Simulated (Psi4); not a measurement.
**C2H3AlF2: single-point calculation**

- system: C2H3AlF2
- method: PBE/def2-SVP, RKS, dispersion D3(BJ) (Psi4 1.11)

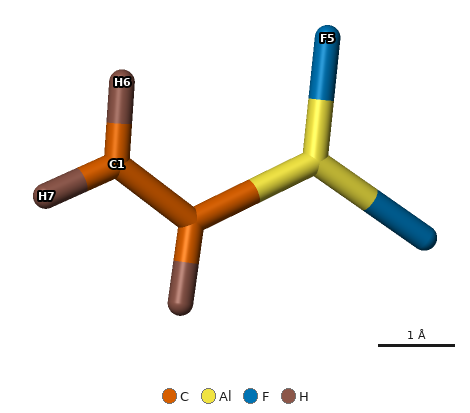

**Figure 1.** The structure (stick view, seen at a tilt; atoms are numbered from 1 in the order of the input). Sticks mark near contacts. Bond lengths as drawn: Al–C 1.92 Å, Al–F 1.64 to 1.89 Å, C–C 1.33 Å and C–H 1.09 Å.

**Input file (input.dat)**
```
memory 1.6 GB

molecule {
  0 1
  C      1.07104386     0.18761957     2.86154424
  C     -0.20168669    -0.89084713     0.96955044
  Al    -0.30070834     0.66024007    -2.30062061
  F     -2.06074634    -0.75948093    -5.06030862
  F      1.19255324     3.34062761    -2.77758749
  H      2.08393706     1.95904884     2.62457258
  H      1.16420735    -0.64404890     4.73955406
  H     -1.16771468    -2.66492202     1.35788916
  units au
  symmetry c1
}

set globals {
  basis def2-SVP
}

energy("pbe-d3bj2b")
print_variables()
```

Command:
```bash
psi4 -n 1 input.dat output.dat
```

**Output**
```
Psi4 1.11 release

   => Loading Basis Set <=

    Name: DEF2-SVP
    Role: ORBITAL
    Keyword: BASIS

   => PBE-D3(BJ): Empirical Dispersion <=

        s6 =       1.000000
        s8 =       0.787500
        a1 =       0.428900
        a2 =       4.440700

         ---------------------------------------------------------
                                   SCF
                              RKS Reference
                        1 Threads,   1525 MiB Core
         ---------------------------------------------------------

  ==> Geometry <==

    Molecular point group: c1
    Full point group: C1

    Geometry (in Bohr), charge = 0, multiplicity = 1:

       Center              X                  Y                   Z               Mass
    ------------   -----------------  -----------------  -----------------  -----------------
         C            1.202333230205    -0.432506664268     4.559536648667    12.000000000000
         C           -0.070397319795    -1.510973364268     2.667542848667    12.000000000000
         AL          -0.169418969795     0.040113835732    -0.602628201333    26.981538530000
         F           -1.929456969795    -1.379607164268    -3.362316211333    18.998403162730
         F            1.323842610205     2.720501375732    -1.079595081333    18.998403162730
         H            2.215226430205     1.338922605732     4.322564988667     1.007825032230
         H            1.295496720205    -1.264175134268     6.437546468667     1.007825032230
         H           -1.036425309795    -3.285048254268     3.055881568667     1.007825032230

  Running in c1 symmetry.

  Rotational constants: A =      0.20364  B =      0.08519  C =      0.06006 [cm^-1]
  Rotational constants: A =   6105.03621  B =   2553.94345  C =   1800.66454 [MHz]
  Nuclear repulsion =  195.155753590996767

  Charge       = 0
  Multiplicity = 1
  Electrons    = 46
  Nalpha       = 23
  Nbeta        = 23

  ==> Algorithm <==

  SCF Algorithm Type is DF.
  DIIS enabled.
  MOM disabled.
  Fractional occupation disabled.
  Guess Type is SAD.
  Energy threshold   = 1.00e-06
  Density threshold  = 1.00e-06
  Integral threshold = 1.00e-12

  ==> Primary Basis <==

  Basis Set: DEF2-SVP
    Blend: DEF2-SVP
    Number of shells: 41
    Number of basis functions: 89
    Number of Cartesian functions: 94
    Spherical Harmonics?: true
    Max angular momentum: 2

  ==> DFT Potential <==

   => LibXC <=

    Version 7.1.2

   => Composite Functional: PBE-D3BJ2B <=

    PBE GGA Exchange-Correlation Functional

    Deriv               =              1
    GGA                 =           TRUE
    Meta                =          FALSE

    Exchange Hybrid     =          FALSE
    MP2 Hybrid          =          FALSE

   => Exchange Functionals <=

    1.0000     XC_GGA_X_PBE

   => Correlation Functionals <=

    1.0000     XC_GGA_C_PBE

   => LibXC Density Thresholds  <==

    XC_GGA_C_PBE:  1.00E-12
    XC_GGA_X_PBE:  1.00E-15

   => Molecular Quadrature <=

    Radial Scheme          =       TREUTLER
    Pruning Scheme         =           NONE
    Nuclear Scheme         =       TREUTLER

    Blocking Scheme        =         OCTREE
    BS radius alpha        =              1
    Pruning alpha          =              1
    Radial Points          =             75
    Spherical Points       =            302
    Total Points           =         173723
    Total Blocks           =           1353
    Max Points             =            256
    Max Functions          =             87
    Weights Tolerance      =       1.00E-15

   => Loading Basis Set <=

    Name: (DEF2-SVP AUX)
    Role: JKFIT
    Keyword: DF_BASIS_SCF

  ==> Integral Setup <==

  DFHelper Memory: AOs need 0.030 GiB; user supplied 0.799 GiB.
  SCF_SUBTYPE=INCORE selected. In-core MEM_DF algorithm will be used.
  Using in-core AOs.

  ==> MemDFJK: Density-Fitted J/K Matrices <==

    J tasked:                   Yes
    K tasked:                    No
    wK tasked:                   No
    Memory [MiB]:               817
    Algorithm:                 Core
    Schwarz Cutoff:           1E-12
    Mask sparsity (%):       5.9336
    Fitting Condition:        1E-10

   => Auxiliary Basis Set <=

  Basis Set: (DEF2-SVP AUX)
    Blend: DEF2-UNIVERSAL-JKFIT
    Number of shells: 156
    Number of basis functions: 486
    Number of Cartesian functions: 579
    Spherical Harmonics?: true
    Max angular momentum: 4

  Cached 100.0% of DFT collocation blocks in 0.319 [GiB].

  Minimum eigenvalue in the overlap matrix is 3.4256777363E-03.
  Reciprocal condition number of the overlap matrix is 6.4943385515E-04.
    Using symmetric orthogonalization.

  ==> Pre-Iterations <==

  SCF Guess: Superposition of Atomic Densities via on-the-fly atomic UHF (no occupation information).

   -------------------------
    Irrep   Nso     Nmo
   -------------------------
     A         89      89
   -------------------------
    Total      89      89
   -------------------------

  ==> Iterations <==

                           Total Energy        Delta E     RMS |[F,P]|

   @DF-RKS iter SAD:  -518.65079321440919   -5.18651e+02   0.00000e+00
   @DF-RKS iter   1:  -519.07220700952507   -4.21414e-01   1.06767e-02 ADIIS/DIIS
   @DF-RKS iter   2:  -518.09581055030901    9.76396e-01   1.90527e-02 ADIIS/DIIS
   @DF-RKS iter   3:  -519.49931535059636   -1.40350e+00   2.15410e-03 ADIIS/DIIS
   @DF-RKS iter   4:  -519.50063796159907   -1.32261e-03   2.17325e-03 ADIIS/DIIS
   @DF-RKS iter   5:  -519.51691607896225   -1.62781e-02   3.79470e-04 ADIIS/DIIS
   @DF-RKS iter   6:  -519.51728778884058   -3.71710e-04   2.10108e-04 ADIIS/DIIS
   @DF-RKS iter   7:  -519.51749735857629   -2.09570e-04   3.87140e-05 DIIS
   @DF-RKS iter   8:  -519.51750106744009   -3.70886e-06   2.48633e-05 DIIS
   @DF-RKS iter   9:  -519.51750277302813   -1.70559e-06   3.52800e-06 DIIS
   @DF-RKS iter  10:  -519.51750281931095   -4.62828e-08   4.94384e-07 DIIS
  Energy and wave function converged.

  ==> Post-Iterations <==

   Electrons on quadrature grid:
      Ntotal   =   45.9999700456 ; deviation = -2.995e-05

    Orbital Energies [Eh]
    ---------------------

    Doubly Occupied:

       1A    -55.427579     2A    -24.236195     3A    -24.198631
       4A     -9.929771     5A     -9.911415     6A     -3.977444
       7A     -2.588071     8A     -2.582085     9A     -2.579381
      10A     -1.028692    11A     -0.963530    12A     -0.702435
      13A     -0.524585    14A     -0.436636    15A     -0.403751
      16A     -0.379491    17A     -0.353367    18A     -0.352053
      19A     -0.338087    20A     -0.294011    21A     -0.293270
      22A     -0.282152    23A     -0.276572

    Virtual:

      24A     -0.087191    25A     -0.056728    26A     -0.002336
      27A      0.027382    28A      0.059918    29A      0.090625
      30A      0.099858    31A      0.144388    32A      0.154925
      33A      0.246438    34A      0.271268    35A      0.333418
      36A      0.353446    37A      0.374271    38A      0.395349
      39A      0.429556    40A      0.442954    41A      0.478238
      42A      0.486566    43A      0.539644    44A      0.555527
      45A      0.569881    46A      0.605999    47A      0.622188
      48A      0.651868    49A      0.735089    50A      0.766528
      51A      0.830346    52A      1.049745    53A      1.115852
      54A      1.161447    55A      1.162753    56A      1.189982
      57A      1.191518    58A      1.215307    59A      1.234391
      60A      1.320755    61A      1.419660    62A      1.524688
      63A      1.572705    64A      1.595053    65A      1.637442
      66A      1.675196    67A      1.735968    68A      1.744760
      69A      1.802082    70A      1.932522    71A      1.983681
      72A      2.203006    73A      2.213718    74A      2.281263
      75A      2.347490    76A      2.650980    77A      2.672040
      78A      2.867373    79A      2.981641    80A      2.985293
      81A      3.022732    82A      3.026931    83A      3.034542
      84A      3.047366    85A      3.070156    86A      3.073072
      87A      3.114253    88A      3.252033    89A      3.429059

    Final Occupation by Irrep:
              A
    DOCC [    23 ]
    NA   [    23 ]
    NB   [    23 ]

  @DF-RKS Final Energy:  -519.51750281931095

   => Energetics <=

    Nuclear Repulsion Energy =            195.1557535909967669
    One-Electron Energy =               -1108.8088848094375862
    Two-Electron Energy =                 445.2588515722647458
    DFT Exchange-Correlation Energy =     -51.1183974089490221
    Empirical Dispersion Energy =          -0.0048257641858278
    VV10 Nonlocal Energy =                  0.0000000000000000
    Total Energy =                       -519.5175028193109483

Computation Completed

Properties will be evaluated at   0.000000,   0.000000,   0.000000 [a0]

Properties computed using the SCF density matrix

 Multipole Moments:

 ------------------------------------------------------------------------------------
     Multipole            Electronic (a.u.)      Nuclear  (a.u.)        Total (a.u.)
 ------------------------------------------------------------------------------------

 L = 1.  Multiply by 2.5417464519 to convert [e a0] to [Debye]
 Dipole X            :         -1.3645139            1.6129375            0.2484235
 Dipole Y            :          2.0952711           -2.2816532           -0.1863821
 Dipole Z            :         -8.2392439            9.3671018            1.1278578
 Magnitude           :                                                    1.1698358

 ------------------------------------------------------------------------------------

	total time  =          8 seconds =       0.13 minutes

  Variable Map:
  ----------------------------------------------------------------------------
  "CURRENT ENERGY"                          =>    -519.517502819311
  "CURRENT REFERENCE ENERGY"                =>    -519.517502819311
  "DD SOLVATION ENERGY"                     =>       0.000000000000
  "DFT FUNCTIONAL TOTAL ENERGY"             =>    -519.512677055125
  "DFT TOTAL ENERGY"                        =>    -519.517502819311
  "DFT VV10 ENERGY"                         =>       0.000000000000
  "DFT XC ENERGY"                           =>     -51.118397408949
  "DISPERSION CORRECTION ENERGY"            =>      -0.004825764186
  "GRID ELECTRONS ALPHA"                    =>      22.999985022803
  "GRID ELECTRONS BETA"                     =>      22.999985022803
  "GRID ELECTRONS TOTAL"                    =>      45.999970045607
  "NUCLEAR REPULSION ENERGY"                =>     195.155753590997
  "ONE-ELECTRON ENERGY"                     =>   -1108.808884809438
  "PBE-D3(BJ) DISPERSION CORRECTION ENERGY" =>      -0.004825764186
  "PCM POLARIZATION ENERGY"                 =>       0.000000000000
  "PE ENERGY"                               =>       0.000000000000
  "SCF ITERATION ENERGY"                    =>    -519.517502819311
  "SCF ITERATIONS"                          =>      10.000000000000
  "SCF TOTAL ENERGY"                        =>    -519.517502819311
  "TWO-ELECTRON ENERGY"                     =>     445.258851572265
  "XC GRID RADIAL POINTS"                   =>      75.000000000000
  "XC GRID SPHERICAL POINTS"                =>     302.000000000000
  "XC GRID TOTAL POINTS"                    =>  173723.000000000000

  Array Variable Map:
  ----------------------------------------------------------------------------
  "CURRENT DIPOLE"                          =>       0.248423510236 ... 1.127857836067 1 by 3
  "SCF DIPOLE"                              =>       0.248423510236 ... 1.127857836067 1 by 3
  "SCF TOTAL ENERGIES"                      =>    -518.650793214409 ... -519.517502819311 1 by 11

    Psi4 run time: 0:00:08.06
```

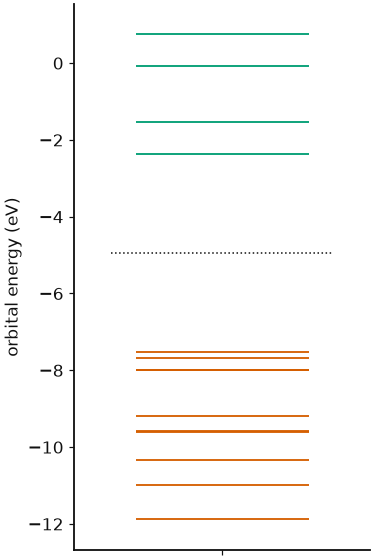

**Figure 2.** Orbital energies near the frontier; the dotted line parts filled from empty levels, and levels within 0.02 eV of each other stand side by side. Highest filled −7.53 eV, lowest empty −2.37 eV, 5.16 eV apart.

**Summary**

```json
{"quantity": "outcome", "value": "converged"}
{"quantity": "total energy", "value": "−519.517503 hartree"}
{"quantity": "dispersion energy", "value": "−0.004826 hartree"}
{"quantity": "basis functions", "value": "89"}
{"quantity": "HOMO", "value": "−7.53 eV"}
{"quantity": "LUMO", "value": "−2.37 eV"}
{"quantity": "dipole moment", "value": "2.97 D"}
{"quantity": "hardware", "value": "1 thread of Intel Xeon @ 2.50GHz (Skylake/Cascade Lake), 160 GiB of memory available, shared host"}
{"quantity": "wall time", "value": "9.6 s"}
{"quantity": "peak memory", "value": "0.57 GiB"}
```
